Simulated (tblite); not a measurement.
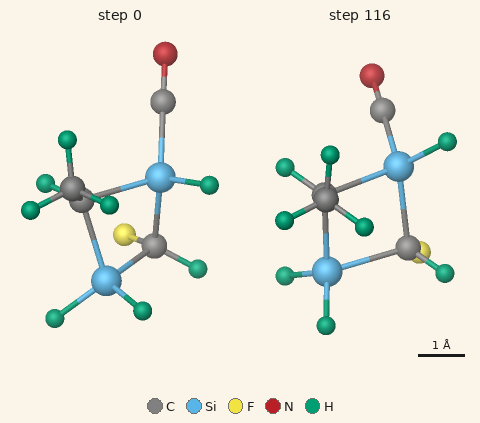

The structure of C4H8FNSi2 before (left) and after (right) a relaxation, at one scale.

A ball-and-stick model, seen from a free direction.

Theory: GFN2-xTB geometry optimisation, gas phase (tblite 0.8.0). 

### What changed between the two?

Over 116 geometry steps the energy falls by 43.1 kJ/mol. The atom that moves furthest after the best rigid fit is an H atom (1.39 Å). Largest moves by element: H 1.39 Å, F 1.30 Å, N 1.18 Å, C 0.69 Å, Si 0.57 Å. Among the contacts that change: C–F 1.335 → 1.390 Å, C–Si 1.901 → 1.944 Å, H–Si 1.500 → 1.462 Å, C–C 1.501 → 1.527 Å. Among the angles between lasting bonds that change: Si–C–Si 83.8° → 93.0°, C–Si–H 111.5° → 120.3°, F–C–H 113.6° → 104.9°. Among other motions, torsion angles change about C–Si by about 45°, C–Si by about 45°, C–Si by about 40°. Cost: 0.95 s on 1 thread of Arm Neoverse V1 (shared host).
